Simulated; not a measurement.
Consider Cr(110).

The structure is that after relaxation.

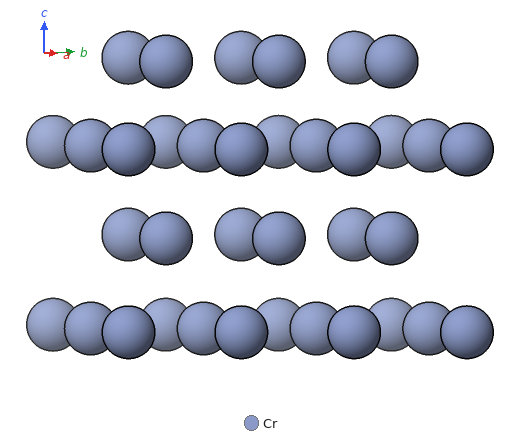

The structure (chromium light blue). 2×3×1 cells are drawn. Some periodic images of atoms are drawn too.

The cell holds 4 atoms: 4 Cr. Its edges and angles: a = 2.494 Å, b = 2.494 Å, c = 24.109 Å, α = 90.0°, β = 90.0°, γ = 70.5°. Vacuum lies along c.

```xyz
4
Lattice="2.0365 -1.4400 0.0000 2.0365 1.4400 0.0000 0.0000 0.0000 24.1094" Properties=species:S:1:pos:R:3
Cr    0.0000    0.0000    9.0000
Cr    2.0365    0.0000   11.0365
Cr    0.0000    0.0000   13.0463
Cr    2.0365    0.0000   14.9495
```

Computed with an electronic-structure code: plane-wave DFT, PBE, built-in PAW. Run with cutoff 420 eV, 13×13×1 k-mesh, smearing width 0.1 eV, metal Cr, face 110, adsorbate Sc, site longbridge, 4 layers, coverage 0. This run has no spin polarisation, although Cr can carry a moment. Values taken over the cell's volume include its vacuum. The main runs have no spin polarisation; a magnetic state could lie lower and would change these results.

Running mean over 2.036 Å of the planar mean; the ramp of the sawtooth is left out.

Question: Predict the electron's electrostatic potential energy less the Fermi level against z.

In the vacuum the potential turns flat, and its height over the Fermi level, 4.92 eV, is the work function of the face beside that plateau.

Electron's electrostatic potential energy less the Fermi level against z:

```
z (Å)  electron's electrostatic potential energy less the Fermi level (eV)
    4                                                                 4.92
    6                                                                 4.82
    8                                                                -3.33
   10                                                                -9.81
   12                                                                -10.2
   14                                                                -11.1
   16                                                                -2.88
   18                                                                 4.69
   20                                                                 4.78
```

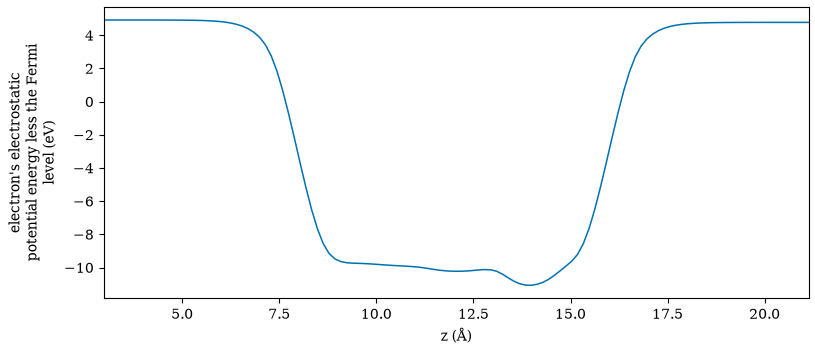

Electron's electrostatic potential energy less the Fermi level against z.

Measured cost of this study's runs, whether or not they are used above (cutoff 420 eV), all on 4 threads of Arm Neoverse V2, shared host:

| run | level | formula | atoms | k-mesh | wall time |
| --- | --- | --- | --- | --- | --- |
| relaxation of atoms | PBE | Cr | 4 | 13×13×1 | 22 s |
| relaxation of atoms and DOS | PBE | ScCr16 | 17 | 7×7×1 | 7.7 min |
| relaxation of atoms and DOS | PBE | ScCr8 | 18 | 7×7×1 | 7.7 min |
| SCF | LDA | ScCr16 | 17 | 7×7×1 | 67 s |
| SCF | revPBE | ScCr16 | 17 | 7×7×1 | 70 s |
| SCF | RPBE | ScCr16 | 17 | 7×7×1 | 70 s |
| SCF | PBEsol | ScCr16 | 17 | 7×7×1 | 72 s |

[Logs are printed without paths, hosts, clocks, repeated set-up lines and the standing remarks that a program may print on its own settings, such as how far it seeks lower states.]

[Hosts, paths, dates, database ids (printed as entryN), source tags and the programs' standing remarks are cut or masked in the printed files.]

[Maps of the electrostatic potential energy from the program leave out the sawtooth potential of an applied field or a dipole correction, so their vacuum need not be flat; planar profiles and work functions include it.]
